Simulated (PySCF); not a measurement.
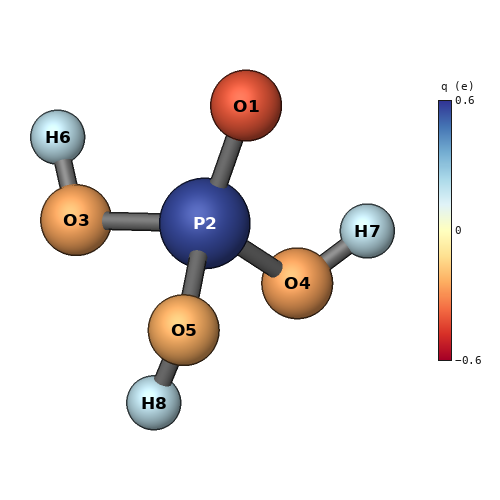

Atoms are coloured by their Hirshfeld charges. The computed structure is the end point of a GFN2-xTB optimisation. No frequency run is at hand to confirm it as a minimum. Method: PBE0/pcSseg-1, gas phase (PySCF 2.14.0).

List the Hirshfeld charges.

```tsv
atom	value (e)
O1	−0.40
P2	0.56
O3	−0.25
O4	−0.26
O5	−0.23
H6	0.19
H7	0.19
H8	0.20
```

The geometry is semi-empirical. Around P such bond lengths and angles can be off by a tenth of an ångström or more and by several degrees, and values that hang on the shape move with them.

The PBE0/pcSseg-1 NMR shielding run behind this (8 atoms in its input) took 5.3 s of wall time on one thread (processor not recorded).
